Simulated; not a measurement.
# Stack of Ga2Se2 under In2S2, shifted by a third of the diagonal in a perpendicular field, part 2 of 2

What dipole does a perpendicular field induce in the stack of Ga2Se2 under In2S2, shifted by a third of the diagonal, and does the gap follow? A positive field points along +c.

Plane-wave DFT, PBE-D3(BJ), built-in PAW.

So far. Step 2 (Relaxing the slab): The lattice constant a goes from 3.861 to 3.822 Å.

## Step 3: Single point, field 0, start network

A sawtooth potential applies the field, turning back in the middle of the vacuum. With the dipole correction the typed value is the field outside the slab. The induced dipole is small, so the SCF threshold is tight.

The cell differs from the one that the last finished run ended in (c 56.232 → 31.000 Å).

Contents of input.yaml:

```yaml
crystal:
  lattice:
    - [3.8223617514, 0.0, 0.0]
    - [-1.9111808757, 3.3102623792, 0.0]
    - [0.0, 0.0, 30.9995526704]
  atoms:
    - { symbol: Se, position: [0.3333333333, 0.6666666667, 0.2903267701] }
    - { symbol: Ga, position: [0.0, 0.0, 0.327647379] }
    - { symbol: Ga, position: [0.0, 0.0, 0.4065962903] }
    - { symbol: Se, position: [0.3333333333, 0.6666666667, 0.4437198913] }
    - { symbol: S, position: [0.6666666667, 0.3333333333, 0.5406731323] }
    - { symbol: In, position: [0.3333333333, 0.6666666667, 0.5800381363] }
    - { symbol: In, position: [0.3333333333, 0.6666666667, 0.670194453] }
    - { symbol: S, position: [0.6666666667, 0.3333333333, 0.7096732299] }
kpoints:
  mp_grid: { grid: [12, 12, 1] }
  band_path:
    path: [[0, 0, 0], [0.5, 0, 0], [0.33333333, 0.33333333, 0], [0, 0, 0]]
    npoints: 16
hamiltonian:
  xc: pbe
  dispersion: d3bj
scf:
  occupations: { method: fermi_dirac, width: 0.02585 }
  convergence: { dr2_threshold: 1.0e-10 }
efield:
  axis: 3
  dipole_correction: true
  ramp_position: 0.97
  ramp_width: 0.06
  amplitude: 0
output:
  dos: { projected: true, e_range: [-6, 5] }
  write_potential: true
  write_density: true
  volumetric_format: npy
  elf: true
```

The run is started by

```
$ dft run input.yaml --threads 4 --pin off --max-ram 8192MiB --backend cpu --events-out ev --progress --plain --runs-dir out
```

Numbers of over 12 decimals in the logs are rounded to 6 here.

The program printed:

```text
[...]
Crystal: 8 atoms, lattice volume = 392.238 Å³
Basis set: ecut = 420 eV, 7675 PW (Γ)
Bands: 58, of which v1, the nominal top of the filled ones, is band 48 counted from 1 (47 counted from 0)
Symmetry: 6 space group operations
[...]
k-points: 19 of 144 (time reversal used)
[...]
SCF iter   1: F=—  HF=-31510.439610 eV  |F-HF|=—  |Δ(HF+E_count)|=         —  Δρ=1.56e-3  dr2=7.99e-2  ethr=1.77e-3  p=-0.049 e·Å  D=-2.24e-2 V/Å  ΔV_dip=0.70 eV  dr2_dipole=3.34e-2  V_vac-E_F(+/−)=5.51/4.82 eV  ⟨swp⟩=8.5  Hψ=4856  notcnv=0  defer=5
efield: sawtooth ramp at fractional position 0.9700 (set: `efield.ramp_position`, or a place that a band, a saddle search or an elastic batch's reference lends), width 0.0600; the density the first Hamiltonian is built on has a dipole p = -0.049 e·Å; the dipole correction subtracts the counter field D = -2.24e-2 V/Å, which shifts the + side's vacuum level by +0.70 eV against the − side's; the planar-averaged density in the ramp window peaks in size at 2.0e-5 e/Å³
[...]
SCF iter   2: F=—  HF=-31510.440139 eV  |F-HF|=—  |Δ(HF+E_count)|=   5.29e-4  Δρ=1.81e-3  dr2=1.02e-1  ethr=8.33e-5  p=0.034 e·Å  D=1.56e-2 V/Å  ΔV_dip=-0.48 eV  dr2_dipole=4.15e-2  V_vac-E_F(+/−)=4.66/5.15 eV  ⟨swp⟩=3.2  Hψ=1709  notcnv=0  defer=103
[...]
SCF iter  12: F=-31510.426221 eV  HF=-31510.426221 eV  |F-HF|=1.82e-11  |Δ(HF+E_count)|=  1.93e-10  Δρ=8.29e-8  dr2=4.13e-11  ethr=1.00e-12  p=-0.005 e·Å  D=-2.42e-3 V/Å  ΔV_dip=0.08 eV  dr2_dipole=1.08e-12  V_vac-E_F(+/−)=5.04/4.97 eV  ⟨swp⟩=10.1  Hψ=4356  notcnv=0
SCF 1 converged in 12 iterations: F = -31510.426221 eV  dr2 = 4.13e-11
[...]
NSCF: frozen V_eff on 49 k-points
efield: sawtooth ramp at fractional position 0.9700 (kept from the solve that this one continues, or follows in the run), width 0.0600; the density the first Hamiltonian is built on has a dipole p = -0.005 e·Å; the dipole correction subtracts the counter field D = -2.42e-3 V/Å, which shifts the + side's vacuum level by +0.08 eV against the − side's; the planar-averaged density in the ramp window peaks in size at 1.6e-5 e/Å³
[...]
SCF converged after 12 iterations
Free energy (F): -31510.426221 eV
[...]
Internal energy: -31510.426221 eV  (E = F + TS)
E sigma→0 (E₀):  -31510.426221 eV
Fermi energy:    1.349135 eV
Dipole field:    D = -0.002423 V/Å  (p = -0.005251 e·Å, saw-weighted, corrected)
Work function:   Φ+ = 5.0448 eV   Φ− = 4.9697 eV
Levels:          The Fermi level and band energies are counted from a zero that moves with the ramp; work functions are not
[...]
--- Band table (eV; the first three rows and the last of 19) ---
  k-point 0: bands = [... 44 lower, -0.1996, -0.0621, -0.0621, 0.6202, 1.9360, 2.5558, 3.2701, 3.4567, ... 6 higher]
  k-point 1: bands = [... 44 lower, -0.3097, -0.1599, -0.1551, 0.6963, 2.2977, 2.9085, 3.6857, 3.7994, ... 6 higher]
  k-point 2: bands = [... 44 lower, -0.5817, -0.4045, -0.1163, 0.6564, 2.7958, 3.4040, 3.7737, 4.0858, ... 6 higher]
  k-point 18: bands = [... 44 lower, -1.4708, -1.0817, -1.0248, -0.7203, 2.5674, 3.1622, 3.5313, 3.8060, ... 6 higher]
```

It took 22 s on 4 threads of Intel Xeon Platinum 8252C at 3.80GHz (Skylake/Cascade Lake), shared host; peak memory 1.4 GiB; 76 s of CPU time.

This step gave:

* gap on the k-mesh: 1.240 eV
* dipole along the normal: -0.005251 e·Å
* gap along the path: 1.229 eV
* smallest direct gap along the path: 1.316 eV
* step between the vacuum levels: 0.07510 eV
* ionisation energy, upper face: 5.687 eV
* electron affinity, upper face: 4.458 eV
* ionisation energy, lower face: 5.612 eV
* gap, the smaller of path and mesh: 1.229 eV

Running mean over a fixed 2.7 Å (it still follows the layers) of the planar mean; the ramp of the sawtooth is left out. Table of electron's electrostatic potential energy less the Fermi level by z:

| z (Å) | electron's electrostatic potential energy less the Fermi level (eV) |
| --- | --- |
| 4 | 4.97 |
| 5 | 4.97 |
| 6 | 4.93 |
| 7 | 4.16 |
| 8 | 1.14 |
| 9 | -2.65 |
| 10 | -3.34 |
| 11 | -1.86 |
| 12 | -2.16 |
| 13 | -3.69 |
| 14 | -1.95 |
| 15 | 0.811 |
| 16 | -0.718 |
| 17 | -5.14 |
| 18 | -5.54 |
| 19 | -3.35 |
| 20 | -3.62 |
| 21 | -6.02 |
| 22 | -4.00 |
| 23 | 0.873 |
| 24 | 4.43 |
| 25 | 5.02 |
| 26 | 5.04 |
| 27 | 5.04 |

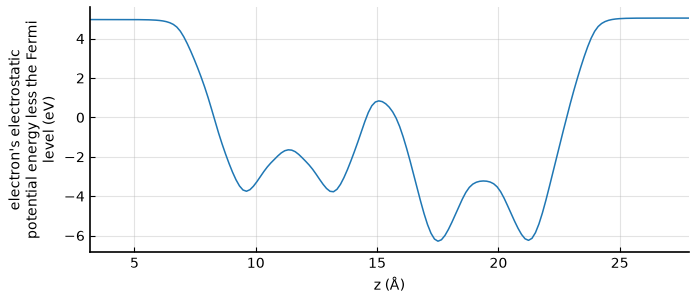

Electron's electrostatic potential energy less the Fermi level, plotted against z.

The density of states has structure finer than the step of the table below, so its rows give means over 0.5 eV, whole bins alone (the curve runs from -6 to 2.57 eV). Peaks (eV: height): -4.21: 14.1, -3.44: 10.1, -3.35: 10.7, -2.91: 15.0, -2.39: 18.9, -2.17: 9.64, -1.48: 10.1.

Density of states against energy, zero at the Fermi level of the run, which the smearing sets inside the gap; means over each step:

| energy (eV) | density of states (states/eV a cell) |
| --- | --- |
| -5.5 | 1.29 |
| -5.0 | 1.05 |
| -4.5 | 2.74 |
| -4.0 | 6.23 |
| -3.5 | 5.79 |
| -3.0 | 8.29 |
| -2.5 | 7.95 |
| -2.0 | 5.57 |
| -1.5 | 3.10 |
| -1.0 | 0.978 |
| -0.5 | 0.614 |
| 0.0 | 0 |
| 0.5 | 0.0170 |
| 1.0 | 0.876 |
| 1.5 | 4.69 |
| 2.0 | 6.57 |

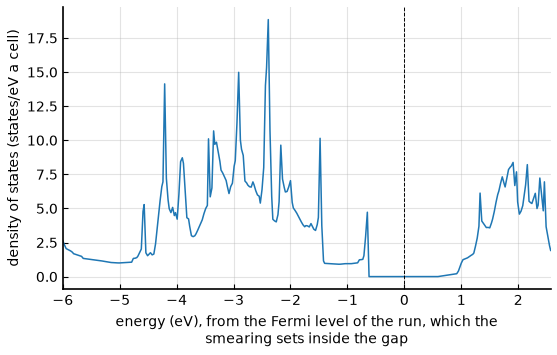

Density of states, plotted against energy.

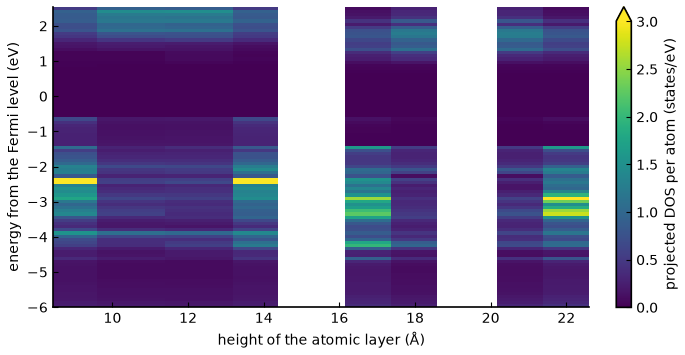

Projected DOS per atom over height of the atomic layer and energy from the Fermi level. Layers: Se Ga Ga Se S In In S from below.

Electronic bands along the path, in eV, zero at the Fermi level of the run, which the smearing sets inside the gap:

| point | band 45 | band 46 | band 47 | band 48 | band 49 | band 50 | band 51 | band 52 |
| --- | --- | --- | --- | --- | --- | --- | --- | --- |
| Γ | -1.55 | -1.41 | -1.41 | -0.73 | 0.59 | 1.21 | 1.92 | 2.11 |
| M | -2.55 | -2.54 | -2.23 | -2.06 | 0.93 | 1.27 | 1.51 | 1.56 |
| K | -2.82 | -2.43 | -2.37 | -2.07 | 1.22 | 1.81 | 2.18 | 2.46 |
| Γ | -1.55 | -1.41 | -1.41 | -0.73 | 0.59 | 1.21 | 1.92 | 2.11 |

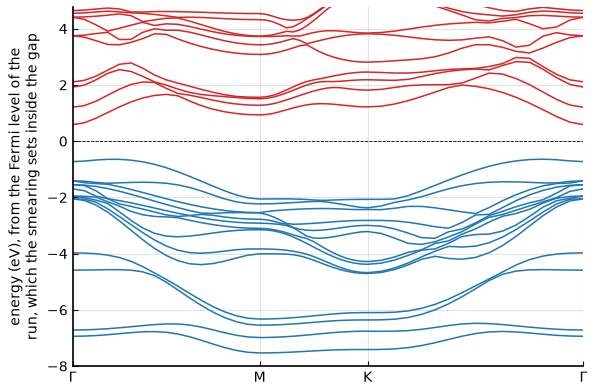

Electronic bands along the path; lines of filled and empty bands in two colours.

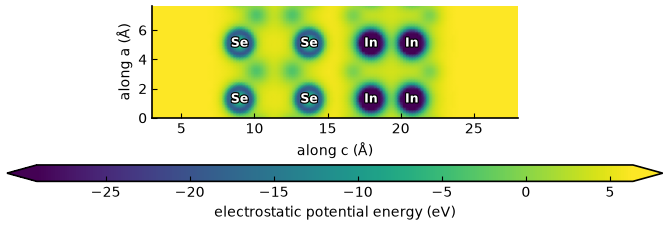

Electrostatic potential energy in the ca plane at fractional y = 0.667, with atoms of Se and In within 0.2 Å of it. With pseudopotentials it is smooth inside the atoms' cores, unlike the true potential. The far vacuum is left out of the map.

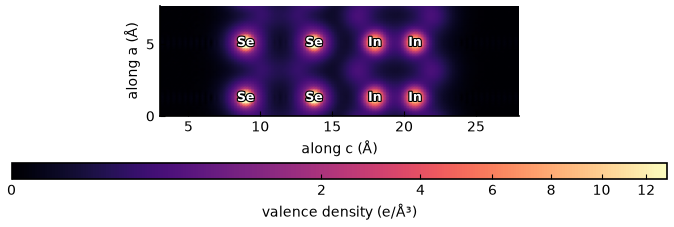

Valence density in the ca plane at fractional y = 0.667, with atoms of Se and In within 0.2 Å of it. It is the smooth field of the valence electrons, not physical close to the nuclei. The colour scale is stretched toward low values. The far vacuum is left out of the map.

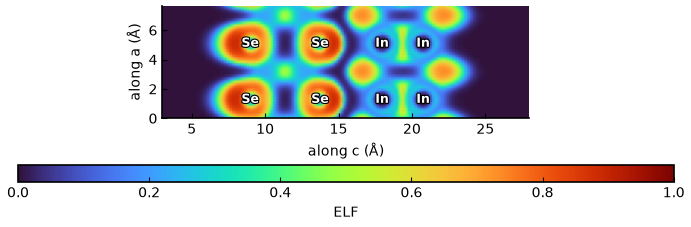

ELF in the ca plane at fractional y = 0.667, with atoms of Se and In within 0.2 Å of it. It is the smooth field of the valence electrons, not physical close to the nuclei. The far vacuum is left out of the map.

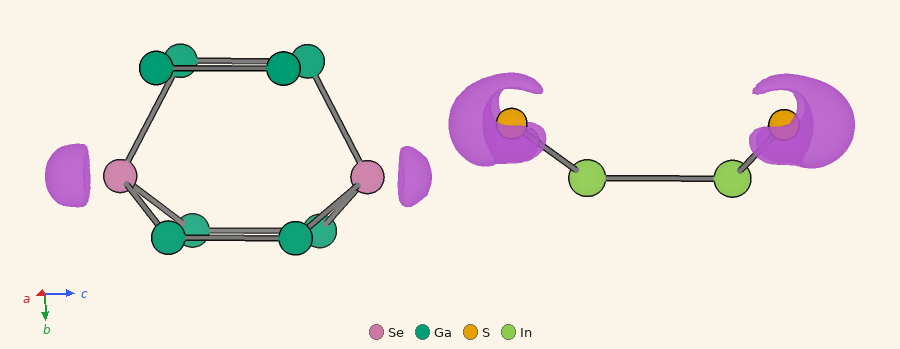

Surface of ELF = 0.85.

The gap is 1.23 eV, with the valence edge 5.69 eV and the conduction edge 4.46 eV under the upper vacuum level.

## Step 4: Single point, field 0.1 V/Å

Edit input.yaml of step 3 so:

```diff
@@ -28,7 +28,6 @@
   dipole_correction: true
-  ramp_position: 0.97
-  ramp_width: 0.06
-  amplitude: 0
+  ramp_position: 0.9597
+  ramp_width: 0.0758
+  amplitude: 0.1
 output:
-  dos: { projected: true, e_range: [-6, 5] }
   write_potential: true
@@ -36,2 +35 @@
   volumetric_format: npy
-  elf: true
```

The program printed:

```text
[...]
Crystal: 8 atoms, lattice volume = 392.238 Å³
Basis set: ecut = 420 eV, 7675 PW (Γ)
Bands: 58, of which v1, the nominal top of the filled ones, is band 48 counted from 1 (47 counted from 0)
Symmetry: 6 space group operations
[...]
k-points: 19 of 144 (time reversal used)
[...]
k-point 0: bands = [... 44 lower, -0.2535, -0.1229, -0.1229, 0.5875, 1.9507, 2.5359, 3.2138, 3.5088, ... 6 higher]
  k-point 1: bands = [... 44 lower, -0.3637, -0.2197, -0.1306, 0.6581, 2.3340, 2.8676, 3.6302, 3.8514, ... 6 higher]
  k-point 2: bands = [... 44 lower, -0.6349, -0.4622, -0.0783, 0.6123, 2.8470, 3.3474, 3.7185, 4.1398, ... 6 higher]
  k-point 18: bands = [... 44 lower, -1.4115, -1.0989, -1.0827, -0.7171, 2.6201, 3.1067, 3.5860, 3.7539, ... 6 higher]
[key lines of the parts left out:]
SCF converged after 16 iterations
Free energy (F): -31510.430482 eV
Fermi energy:    1.336149 eV
Dipole field:    D = 0.041729 V/Å  (p = 0.090455 e·Å, saw-weighted, corrected)
```

It took 20 s on 4 threads; peak memory 1.2 GiB.

The dipole is 0.0905 e·Å, 0.0957 e·Å from its value without field, and the gap 1.284 eV.

## Step 5: Single point, field -0.1 V/Å

Edit input.yaml of step 4 so:

```diff
@@ -30,3 +30,3 @@
   ramp_width: 0.0758
-  amplitude: 0.1
+  amplitude: -0.1
 output:
```

The program printed:

```text
[...]
Crystal: 8 atoms, lattice volume = 392.238 Å³
Basis set: ecut = 420 eV, 7675 PW (Γ)
Bands: 58, of which v1, the nominal top of the filled ones, is band 48 counted from 1 (47 counted from 0)
Symmetry: 6 space group operations
[...]
k-points: 19 of 144 (time reversal used)
[...]
k-point 0: bands = [... 44 lower, -0.1499, 0.0012, 0.0012, 0.6544, 1.9143, 2.5819, 3.3235, 3.4079, ... 6 higher]
  k-point 1: bands = [... 44 lower, -0.2596, -0.1782, -0.0976, 0.7364, 2.2568, 2.9524, 3.7225, 3.7665, ... 6 higher]
  k-point 2: bands = [... 44 lower, -0.5314, -0.3442, -0.1558, 0.7024, 2.7432, 3.4590, 3.8280, 4.0331, ... 6 higher]
  k-point 18: bands = [... 44 lower, -1.5268, -1.0776, -0.9680, -0.7071, 2.5144, 3.2156, 3.4768, 3.8567, ... 6 higher]
[key lines of the parts left out:]
SCF converged after 15 iterations
Free energy (F): -31510.431536 eV
Fermi energy:    1.359648 eV
Dipole field:    D = -0.046628 V/Å  (p = -0.101073 e·Å, saw-weighted, corrected)
```

Wall time 20 s (4 threads); peak memory 1.2 GiB; 76 s of CPU time.

The dipole is -0.101 e·Å, -0.0958 e·Å from its value without field, and the gap 1.165 eV.

## Step 6: Response, atoms held

This step: plane-wave DFT, PBE-D3(BJ), built-in PAW; response to a field along the normal, atoms held.

The dipoles give the slope, and the difference of two potentials shows where the field is screened.

Numbers from this step:

```yaml
equivalent_conductor_thickness_p_eps_0ae: 13.70 Å
distance_between_the_outer_atoms: 13.00 Å
```

Table of dipole of the cell by applied field:

| applied field (V/Å) | dipole of the cell (e·Å) |
| --- | --- |
| -0.1000 | -0.101 |
| 0.0000 | -0.00525 |
| 0.1000 | 0.0905 |

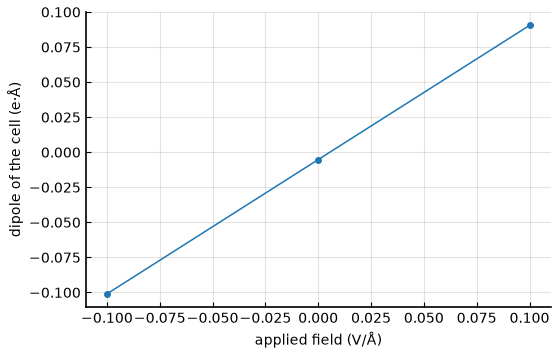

Dipole of the cell, plotted against applied field.

Local field over the applied field, running mean. From the potentials at -0.1 and 0.1 V/Å; running mean over 2.8 Å. Local field over applied field against z:

| z (Å) | local field over applied field |
| --- | --- |
| 5 | 0.994 |
| 6 | 0.955 |
| 7 | 0.775 |
| 8 | 0.459 |
| 9 | 0.171 |
| 10 | 0.0719 |
| 11 | 0.0891 |
| 12 | 0.0804 |
| 13 | 0.0750 |
| 14 | 0.166 |
| 15 | 0.269 |
| 16 | 0.248 |
| 17 | 0.128 |
| 18 | 0.0712 |
| 19 | 0.0888 |
| 20 | 0.0809 |
| 21 | 0.0856 |
| 22 | 0.210 |
| 23 | 0.510 |
| 24 | 0.816 |
| 25 | 0.969 |
| 26 | 0.996 |

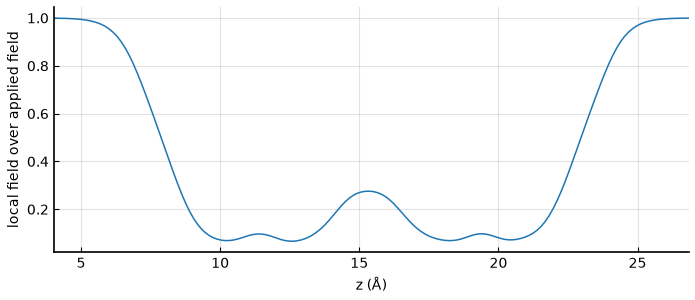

Local field over applied field against z.

The induced electron density oscillates, so the rows of the table below give means over windows of 2 Å about each position, cut where the curve ends. Its maxima inside the range that stand out by 2 % of the span (Å: e/Å³ per V/Å): 8.0: 0.00349, 10.9: 6.0e-4, 12.5: 0.00117, 16.1: 0.00228, 18.9: 8.6e-4, 20.8: 0.00109. Its minima: 10.2: -0.0013, 11.8: -5.7e-4, 14.6: -0.00217, 18.1: -9.9e-4, 19.8: -9.1e-4, 23.0: -0.00359.

Electrons, planar mean, per unit field. Induced electron density against z; means over each step:

| z (Å) | induced electron density (e/Å³ per V/Å) |
| --- | --- |
| 6 | 3.2e-4 |
| 8 | 0.00227 |
| 10 | -1.2e-4 |
| 12 | 2.6e-4 |
| 14 | -0.00110 |
| 16 | 9.8e-4 |
| 18 | -7.4e-5 |
| 20 | 1.1e-4 |
| 22 | -0.00134 |
| 24 | -0.00129 |
| 26 | -2.8e-5 |

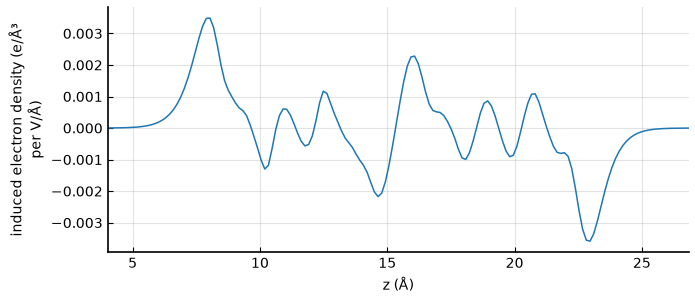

Induced electron density, plotted against z.

The smaller of the gaps on the path and on the k-mesh, counted as 0 under 0.03 eV. The gap by applied field:

| applied field (V/Å) | gap (eV) |
| --- | --- |
| -0.1000 | 1.17 |
| 0.0000 | 1.23 |
| 0.1000 | 1.28 |

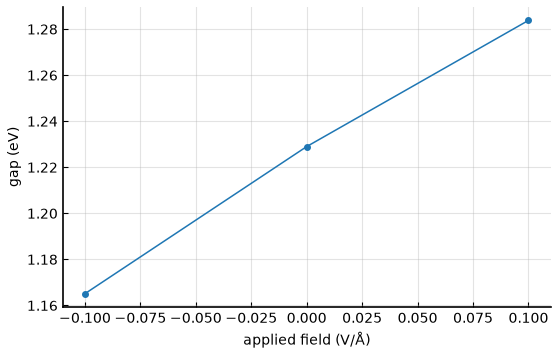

Gap, plotted against applied field.

By hand: between -0.1 and 0.1 V/Å the dipole changes by 0.1915 e·Å, a slope of 0.9576 e·Å²/V. A perfect conductor of thickness t has p = ε₀AEt, so t = 180.95 × 0.9576 / 12.653 = 13.70 Å (e/ε₀ = 180.95 V·Å, A in Å²).

The induced dipole is that of a conductor 13.70 Å thick.

## Step 7: Summary of results

```yaml
gap_without_field: 1.23 eV
ionisation_energy_upper_face: 5.69 eV
electron_affinity_upper_face: 4.46 eV
step_between_the_vacuum_levels: 0.0751 eV
equivalent_conductor_thickness_atoms_held: 13.7 Å
```

**Reading.** The induced dipole equals that of a perfect conductor 13.70 Å thick, while the outer atoms lie 13.00 Å apart; an out-of-plane ε follows only once a thickness t is chosen, by 1 − 1/ε = 13.70 Å / t. The two faces differ: the vacuum level above lies 0.08 eV higher than the one below. The gap goes from 1.23 eV to 1.17 eV at -0.1 V/Å. With the field reversed the gap is 1.28 eV at 0.1 V/Å. Semilocal functionals give gaps that are too small, and excitons are not included. Spin-orbit coupling is left out, which matters for the bands of elements this heavy.

[Logs are printed without paths, hosts, clocks, repeated set-up lines and the standing remarks that a program may print on its own settings, such as how far it seeks lower states.]

[Hosts, paths, dates, database ids (printed as entryN), source tags and the programs' standing remarks are cut or masked in the printed files.]

[Maps of the electrostatic potential energy from the program leave out the sawtooth potential of an applied field or a dipole correction, so their vacuum need not be flat; planar profiles and work functions include it.]
